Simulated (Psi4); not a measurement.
## Energy and gradient calculation, with input and output: BNH$_{6}$

System: BNH$_{6}$.
Method: CAM-B3LYP/def2-TZVP, RKS (Psi4 1.11).

A bond length was changed on purpose from its optimised value.

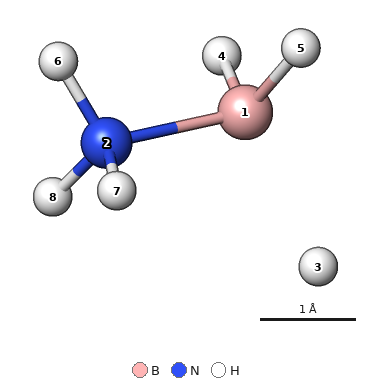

The structure as given in the input (ball-and-stick view, seen at a tilt; atoms are numbered from 1 in the order of the input). Sticks are drawn by distance; a stretched bond gets none, so the picture shows separate pieces. Bond lengths as drawn: B–H 1.21 Å, B–N 1.64 Å and H–N 1.01 Å.

### Input (run.py)
```python
import psi4

psi4.set_memory(1600000000)
psi4.set_num_threads(1)
psi4.core.set_output_file('psi4.out', False)

geom = psi4.geometry("""
0 1
B
N 1 1.638759
H 1 1.8183 2 105.26545
H 1 1.212215 2 105.26098 3 119.99688
H 1 1.212161 4 113.33218 2 -114.50949
H 2 1.01489 1 110.90891 5 59.9411
H 2 1.014951 6 107.99025 1 121.72399
H 2 1.014915 6 107.99934 7 116.54912
symmetry c1
no_reorient
no_com
""")

options = {'basis': 'def2-TZVP', 'puream': True, 'e_convergence': 1e-09, 'd_convergence': 1e-08, 'scf_type': 'pk', 'dft_radial_points': 99, 'dft_spherical_points': 590}
psi4.set_options(options)

E, wfn = psi4.gradient("CAM-B3LYP", return_wfn=True)
psi4.oeprop(wfn, "MAYER_INDICES", "MULLIKEN_CHARGES", "DIPOLE", title="CAM-B3LYP")
print('gradient / Eh bohr^-1')
print(E.np.round(6))
print(f'energy = {wfn.energy():.10f} Eh')
```

Hardware: 1 thread of Intel Xeon @ 2.50GHz (Skylake/Cascade Lake), 12 GiB of memory available, shared host.

Launched with:
```bash
python run.py
```

### Output
```
gradient() will perform analytic gradient computation.

   => Loading Basis Set <=

    Name: DEF2-TZVP
    Role: ORBITAL
    Keyword: BASIS

         ---------------------------------------------------------
                                   SCF
                              RKS Reference
                        1 Threads,   1525 MiB Core
         ---------------------------------------------------------

  ==> Geometry <==

    Molecular point group: c1
    Full point group: C1

    Geometry (in Angstrom), charge = 0, multiplicity = 1:

       Center              X                  Y                   Z               Mass
    ------------   -----------------  -----------------  -----------------  -----------------
         B           -0.000000724719    -0.018973765111    -0.897379674457    11.009305360000
         N           -0.000000724719    -0.018973765111     0.741379325543    14.003074004430
         H           -0.000000724719     1.735169995005    -1.376122359881     1.007825032230
         H            1.012820580233    -0.603652883881    -1.216454177569     1.007825032230
         H           -1.012702607798    -0.603741317774    -1.216466019011     1.007825032230
         H           -0.000916458052    -0.967031788388     1.103576589520     1.007825032230
         H           -0.820642797734     0.455802308860     1.103677269206     1.007825032230
         H            0.821459994264     0.454347934442     1.103624150387     1.007825032230

  Running in c1 symmetry.

  Rotational constants: A =      1.97991  B =      0.58918  C =      0.55683 [cm^-1]
  Rotational constants: A =  59356.29577  B =  17663.06633  C =  16693.46320 [MHz]
  Nuclear repulsion =   39.567700655800131

  Charge       = 0
  Multiplicity = 1
  Electrons    = 18
  Nalpha       = 9
  Nbeta        = 9

  ==> Algorithm <==

  SCF Algorithm Type is PK.
  DIIS enabled.
  MOM disabled.
  Fractional occupation disabled.
  Guess Type is SAD.
  Energy threshold   = 1.00e-09
  Density threshold  = 1.00e-08
  Integral threshold = 1.00e-12

  ==> Primary Basis <==

  Basis Set: DEF2-TZVP
    Blend: DEF2-TZVP
    Number of shells: 46
    Number of basis functions: 98
    Number of Cartesian functions: 108
    Spherical Harmonics?: true
    Max angular momentum: 3

  ==> DFT Potential <==

   => LibXC <=

    Version 7.1.2

   => Composite Functional: CAM-B3LYP <=

    CAM-B3LYP Hyb-GGA Exchange-Correlation Functional

    Deriv               =              1
    GGA                 =           TRUE
    Meta                =          FALSE

    Exchange Hybrid     =           TRUE
    MP2 Hybrid          =          FALSE

   => Exchange Functionals <=

    0.3500         Becke 88 [omega = 0.3300]
    0.4600   Short-range recipe for B88 functional - erf [omega = 0.3300]

   => Exact (HF) Exchange <=

    0.4600            HF,LR [omega = 0.3300]
    0.1900               HF

   => Correlation Functionals <=

    0.1900   Vosko, Wilk & Nusair (VWN5)
    0.8100   Lee, Yang & Parr

   => LibXC Density Thresholds  <==

    XC_HYB_GGA_XC_CAM_B3LYP:  1.00E-14

   => Molecular Quadrature <=

    Radial Scheme          =       TREUTLER
    Pruning Scheme         =           NONE
    Nuclear Scheme         =       TREUTLER

    Blocking Scheme        =         OCTREE
    BS radius alpha        =              1
    Pruning alpha          =              1
    Radial Points          =             99
    Spherical Points       =            590
    Total Points           =         446611
    Total Blocks           =           3184
    Max Points             =            256
    Max Functions          =             98
    Weights Tolerance      =       1.00E-15

  ==> Integral Setup <==

  Using in-core PK algorithm.
   Calculation information:
      Number of atoms:                   8
      Number of AO shells:              46
      Number of primitives:             76
      Number of atomic orbitals:       108
      Number of basis functions:        98

      Integral cutoff                 1.00e-12
      Number of threads:                 1

  Performing in-core PK
  Using 35305578 doubles for integral storage.
  We computed 577625 shell quartets total.
  Whereas there are 584821 unique shell quartets.

  Computing range-separated integrals for PK
  We computed 577625 wK shell quartets total.
  Whereas there are 584821 wK unique shell quartets.

  ==> DiskJK: Disk-Based J/K Matrices <==

    J tasked:                  Yes
    K tasked:                  Yes
    wK tasked:                 Yes
    Omega:               3.300E-01
    Memory [MiB]:              703
    Schwarz Cutoff:          1E-12

  Cached 33.4% of DFT collocation blocks in 0.380 [GiB].

  Minimum eigenvalue in the overlap matrix is 1.4928321995E-03.
  Reciprocal condition number of the overlap matrix is 1.9412070544E-04.
    Using symmetric orthogonalization.

  ==> Pre-Iterations <==

  SCF Guess: Superposition of Atomic Densities via on-the-fly atomic UHF (no occupation information).

   -------------------------
    Irrep   Nso     Nmo
   -------------------------
     A         98      98
   -------------------------
    Total      98      98
   -------------------------

  ==> Iterations <==

                        Total Energy        Delta E     RMS |[F,P]|

   @RKS iter SAD:   -82.48048429789890   -8.24805e+01   0.00000e+00
   @RKS iter   1:   -82.92702257883387   -4.46538e-01   6.67053e-03 ADIIS/DIIS
   @RKS iter   2:   -82.94431449639254   -1.72919e-02   6.55133e-03 ADIIS/DIIS
   @RKS iter   3:   -83.13480003751559   -1.90486e-01   5.38934e-04 ADIIS/DIIS
   @RKS iter   4:   -83.13596754379132   -1.16751e-03   2.27357e-04 ADIIS/DIIS
   @RKS iter   5:   -83.13625390243755   -2.86359e-04   2.88999e-05 DIIS
   @RKS iter   6:   -83.13625999288018   -6.09044e-06   4.17224e-06 DIIS
   @RKS iter   7:   -83.13626019253621   -1.99656e-07   6.67837e-07 DIIS
   @RKS iter   8:   -83.13626020078179   -8.24558e-09   1.65481e-07 DIIS
   @RKS iter   9:   -83.13626020141650   -6.34714e-10   2.68710e-08 DIIS
   @RKS iter  10:   -83.13626020143892   -2.24105e-11   7.43319e-09 DIIS
  Energy and wave function converged.

  ==> Post-Iterations <==

   Electrons on quadrature grid:
      Ntotal   =   18.0000000938 ; deviation = 9.383e-08

    Orbital Energies [Eh]
    ---------------------

    Doubly Occupied:

       1A    -14.481653     2A     -6.805952     3A     -1.049205
       4A     -0.637512     5A     -0.637209     6A     -0.600565
       7A     -0.434459     8A     -0.362552     9A     -0.290018

    Virtual:

      10A      0.020018    11A      0.089613    12A      0.092020
      13A      0.097622    14A      0.143148    15A      0.158694
      16A      0.172460    17A      0.209818    18A      0.226564
      19A      0.260749    20A      0.305942    21A      0.307371
      22A      0.317275    23A      0.375589    24A      0.430193
      25A      0.485820    26A      0.486709    27A      0.495148
      28A      0.505840    29A      0.548089    30A      0.558232
      31A      0.588032    32A      0.677007    33A      0.734080
      34A      0.803145    35A      0.803499    36A      0.854650
      37A      0.985686    38A      1.042314    39A      1.129902
      40A      1.144812    41A      1.173762    42A      1.243700
      43A      1.282299    44A      1.416592    45A      1.434806
      46A      1.583563    47A      1.586570    48A      1.649109
      49A      1.675773    50A      1.719768    51A      1.786766
      52A      1.807014    53A      1.822089    54A      1.850789
      55A      1.901518    56A      1.909314    57A      1.911655
      58A      1.940070    59A      1.991709    60A      2.052146
      61A      2.111276    62A      2.126203    63A      2.193939
      64A      2.278969    65A      2.324050    66A      2.419951
      67A      2.423191    68A      2.495397    69A      2.507736
      70A      2.521420    71A      2.544931    72A      2.645575
      73A      2.646285    74A      2.702282    75A      2.744293
      76A      2.895247    77A      2.955490    78A      3.037940
      79A      3.078502    80A      3.116325    81A      3.248794
      82A      3.346516    83A      3.405924    84A      3.464090
      85A      4.385903    86A      4.406556    87A      4.521325
      88A      4.549235    89A      4.783228    90A      4.784834
      91A      4.955877    92A      4.975684    93A      5.021000
      94A      5.393603    95A      5.397687    96A      5.752023
      97A     14.432087    98A     31.660244

    Final Occupation by Irrep:
              A
    DOCC [     9 ]
    NA   [     9 ]
    NB   [     9 ]

  @RKS Final Energy:   -83.13626020143892

   => Energetics <=

    Nuclear Repulsion Energy =             39.5677006558001310
    One-Electron Energy =                -188.5057397458446360
    Two-Electron Energy =                  75.0985603657183844
    DFT Exchange-Correlation Energy =      -9.2967814771128019
    Empirical Dispersion Energy =           0.0000000000000000
    VV10 Nonlocal Energy =                  0.0000000000000000
    Total Energy =                        -83.1362602014389154

Computation Completed

Properties will be evaluated at   0.000000,   0.000000,   0.000000 [a0]

Properties computed using the SCF density matrix

 Multipole Moments:

 ------------------------------------------------------------------------------------
     Multipole            Electronic (a.u.)      Nuclear  (a.u.)        Total (a.u.)
 ------------------------------------------------------------------------------------

 L = 1.  Multiply by 2.5417464519 to convert [e a0] to [Debye]
 Dipole X            :         -0.0001138            0.0000176           -0.0000963
 Dipole Y            :         -1.0468823            0.4595985           -0.5872837
 Dipole Z            :          1.9616673            0.3866235            2.3482909
 Magnitude           :                                                    2.4206140

 ------------------------------------------------------------------------------------

	total time  =         37 seconds =       0.62 minutes

         ------------------------------------------------------------
                                   SCF GRAD
         ------------------------------------------------------------

  ==> Geometry <==

    Molecular point group: c1
    Full point group: C1

    Geometry (in Angstrom), charge = 0, multiplicity = 1:

       Center              X                  Y                   Z               Mass
    ------------   -----------------  -----------------  -----------------  -----------------
         B           -0.000000724719    -0.018973765111    -0.897379674457    11.009305360000
         N           -0.000000724719    -0.018973765111     0.741379325543    14.003074004430
         H           -0.000000724719     1.735169995005    -1.376122359881     1.007825032230
         H            1.012820580233    -0.603652883881    -1.216454177569     1.007825032230
         H           -1.012702607798    -0.603741317774    -1.216466019011     1.007825032230
         H           -0.000916458052    -0.967031788388     1.103576589520     1.007825032230
         H           -0.820642797734     0.455802308860     1.103677269206     1.007825032230
         H            0.821459994264     0.454347934442     1.103624150387     1.007825032230

  Nuclear repulsion =   39.567700655800131

  ==> Basis Set <==

  Basis Set: DEF2-TZVP
    Blend: DEF2-TZVP
    Number of shells: 46
    Number of basis functions: 98
    Number of Cartesian functions: 108
    Spherical Harmonics?: true
    Max angular momentum: 3

  ==> DirectJKGrad: Integral-Direct SCF Gradients <==

    Gradient:                    1
    J tasked:                  Yes
    K tasked:                  Yes
    wK tasked:                 Yes
    Omega:               3.300E-01
    Integrals threads:           1
    Schwarz Cutoff:          1E-12

  ==> DFT Potential <==

   => LibXC <=

    Version 7.1.2

   => Composite Functional: CAM-B3LYP <=

    CAM-B3LYP Hyb-GGA Exchange-Correlation Functional

    Deriv               =              1
    GGA                 =           TRUE
    Meta                =          FALSE

    Exchange Hybrid     =           TRUE
    MP2 Hybrid          =          FALSE

   => Exchange Functionals <=

    0.3500         Becke 88 [omega = 0.3300]
    0.4600   Short-range recipe for B88 functional - erf [omega = 0.3300]

   => Exact (HF) Exchange <=

    0.4600            HF,LR [omega = 0.3300]
    0.1900               HF

   => Correlation Functionals <=

    0.1900   Vosko, Wilk & Nusair (VWN5)
    0.8100   Lee, Yang & Parr

   => LibXC Density Thresholds  <==

    XC_HYB_GGA_XC_CAM_B3LYP:  1.00E-14

   => Molecular Quadrature <=

    Radial Scheme          =       TREUTLER
    Pruning Scheme         =           NONE
    Nuclear Scheme         =       TREUTLER

    Blocking Scheme        =         OCTREE
    BS radius alpha        =              1
    Pruning alpha          =              1
    Radial Points          =             99
    Spherical Points       =            590
    Total Points           =         446611
    Total Blocks           =           3184
    Max Points             =            256
    Max Functions          =             98
    Weights Tolerance      =       1.00E-15

  -Total Gradient:
     Atom            X                  Y                   Z
    ------   -----------------  -----------------  -----------------
       1       -0.000020826792    -0.037790839624     0.011509918156
       2        0.000031110026    -0.008078561978     0.004518385999
       3        0.000000296015     0.063901685220    -0.020168450045
       4        0.002958347081    -0.009127715698     0.001121963640
       5       -0.002936006034    -0.009124413408     0.001128678388
       6       -0.000009914987     0.001963574432     0.001243766331
       7        0.000206049814    -0.000867750007     0.000331474766
       8       -0.000229052422    -0.000875697824     0.000313723316

	total time  =         18 seconds =       0.30 minutes

Properties will be evaluated at   0.000000,   0.000000,   0.000000 [a0]

Properties computed using the CAM-B3LYP density matrix

 Multipole Moments:

 ------------------------------------------------------------------------------------
     Multipole            Electronic (a.u.)      Nuclear  (a.u.)        Total (a.u.)
 ------------------------------------------------------------------------------------

 L = 1.  Multiply by 2.5417464519 to convert [e a0] to [Debye]
 Dipole X            :         -0.0001138            0.0000176           -0.0000963
 Dipole Y            :         -1.0468823            0.4595985           -0.5872837
 Dipole Z            :          1.9616673            0.3866235            2.3482909
 Magnitude           :                                                    2.4206140

 ------------------------------------------------------------------------------------
  Mulliken Charges: (a.u.)
   Center  Symbol    Alpha    Beta     Spin     Total
       1     B     2.61499  2.61499  0.00000 -0.22997
       2     N     3.70520  3.70520  0.00000 -0.41040
       3     H     0.57691  0.57691  0.00000 -0.15382
       4     H     0.51413  0.51413  0.00000 -0.02826
       5     H     0.51412  0.51412  0.00000 -0.02825
       6     H     0.36152  0.36152  0.00000  0.27695
       7     H     0.35656  0.35656  0.00000  0.28688
       8     H     0.35657  0.35657  0.00000  0.28687

   Total alpha =  9.00000, Total beta =  9.00000, Total charge = -0.00000

  Mayer Bond Indices:

  Irrep: 1 Size: 8 x 8

                 1                   2                   3                   4                   5

    1     0.00000000000000     0.63478835570610     0.98040181630679     0.99450313737024     0.99450266004081
    2     0.63478835570610     0.00000000000000    -0.00423442010891    -0.00843386069581    -0.00843271059333
    3     0.98040181630679    -0.00423442010891     0.00000000000000    -0.00493528332015    -0.00493146905422
    4     0.99450313737024    -0.00843386069581    -0.00493528332015     0.00000000000000    -0.01003903245213
    5     0.99450266004081    -0.00843271059333    -0.00493146905422    -0.01003903245213     0.00000000000000
    6     0.00091155811235     0.90809354237250     0.00958144951921    -0.00250618984282    -0.00251373082143
    7    -0.00292659008006     0.91077598192825    -0.00368577326954     0.00478425279651    -0.00284078236339
    8    -0.00293008969354     0.91078654984201    -0.00368160536885    -0.00284927587091     0.00478412257377

                 6                   7                   8

    1     0.00091155811235    -0.00292659008006    -0.00293008969354
    2     0.90809354237250     0.91077598192825     0.91078654984201
    3     0.00958144951921    -0.00368577326954    -0.00368160536885
    4    -0.00250618984282     0.00478425279651    -0.00284927587091
    5    -0.00251373082143    -0.00284078236339     0.00478412257377
    6     0.00000000000000     0.00113850413756     0.00114084210964
    7     0.00113850413756     0.00000000000000     0.00208951161079
    8     0.00114084210964     0.00208951161079     0.00000000000000

  Atomic Valences:

 #  #
 Irrep: 1
      1:    3.599250847762693
      2:    3.343343438450810
      3:    0.968514714704337
      4:    0.970523747984925
      5:    0.970529057330080
      6:    0.915845975587031
      7:    0.909335104760131
      8:    0.909340055202903
```

### Standard output
```
gradient / Eh bohr^-1
[[-2.1000e-05 -3.7791e-02  1.1510e-02]
 [ 3.1000e-05 -8.0790e-03  4.5180e-03]
 [ 0.0000e+00  6.3902e-02 -2.0168e-02]
 [ 2.9580e-03 -9.1280e-03  1.1220e-03]
 [-2.9360e-03 -9.1240e-03  1.1290e-03]
 [-1.0000e-05  1.9640e-03  1.2440e-03]
 [ 2.0600e-04 -8.6800e-04  3.3100e-04]
 [-2.2900e-04 -8.7600e-04  3.1400e-04]]
energy = -83.1362602014 Eh
```

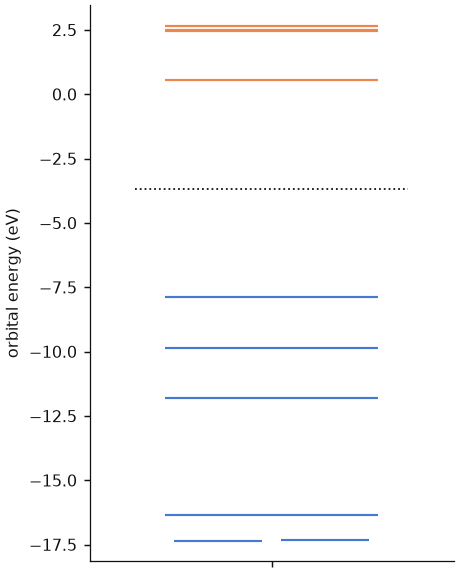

Orbital energies near the frontier; the dotted line parts filled from empty levels, and levels within 0.02 eV of each other stand side by side. Highest filled −7.89 eV, lowest empty 0.54 eV, 8.43 eV apart.

### Results in brief

```tsv
quantity	value
outcome	converged
total energy	−83.136260 hartree
basis functions	98
largest force	3.446 eV/Å
HOMO	−7.89 eV
LUMO	0.54 eV
dipole moment	6.15 D
wall time	57 s
peak memory	0.9 GiB
```
